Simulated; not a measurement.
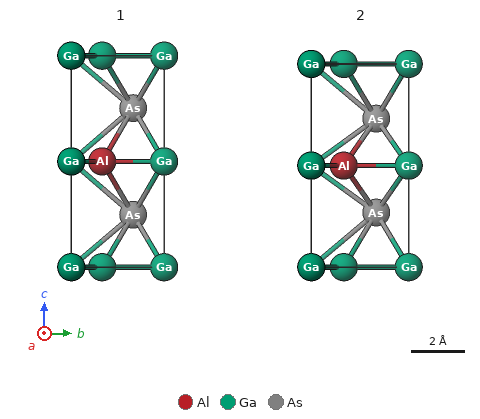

Two geometries of a crystal of AlGa3As2 (a generated structure, set up in P-6m2) (coarse preliminary run), drawn at one scale. One is the start of a relaxation, the other its converged end. Style: ball-and-stick. Shown: the cell of the calculation, along the a axis.

Method: DFT PBE, scalar-relativistic, plane waves, PAW. Settings: plane-wave cutoff 420 eV; k-point mesh 6 × 6 × 2; occupations gaussian; smearing width 0.1 eV; no spin polarisation; cell and atoms relaxed; force threshold 0.04 eV/Å; at most 70 steps.

### Which of the two is the end point?

Structure 2 is the relaxed one. The largest moves relative to the cell, 0.16 Å, are those of As atoms. Al and Ga stay in place. The drawn cell changes as follows: a = b 4.077 → 4.280 Å (+5.0 %), c 8.048 → 7.733 Å (−3.9 %); the volume changes by +5.9 %. Some distances before and after: As–Ga 3.086 → 3.230 Å, Al–Ga 2.354 → 2.471 Å, Ga–Ga 2.354 → 2.471 Å, Al–As 3.107 → 3.050 Å. The space group stays P-6m2 (No. 187). Over 3 accepted moves (4 points after the start) the energy falls by 89.4 meV per atom. The largest force component goes from 0.56 to 0.019 eV/Å. Pressure: 5.88 GPa at the start and 0.12 GPa at the end. At 1 point the geometry stayed and the basis and grid were re-selected for the new cell (energy shift of 0.4 meV per atom at most each time).

Limits of the set-up: the k-point mesh may be coarse for a cell with partly filled bands.

Cost: the PBE cell relaxation behind this (6 atoms in its input) took 36 s (wall time) on one thread of AMD EPYC 7R43 (Zen 3), with a peak memory of 0.44 GiB. Launch command: `dft run input.yaml --threads 1 --pin off --max-ram 2560MiB --backend cpu --events-out ev --progress --plain --runs-dir out`. The host was shared with other jobs. The program was a development build.
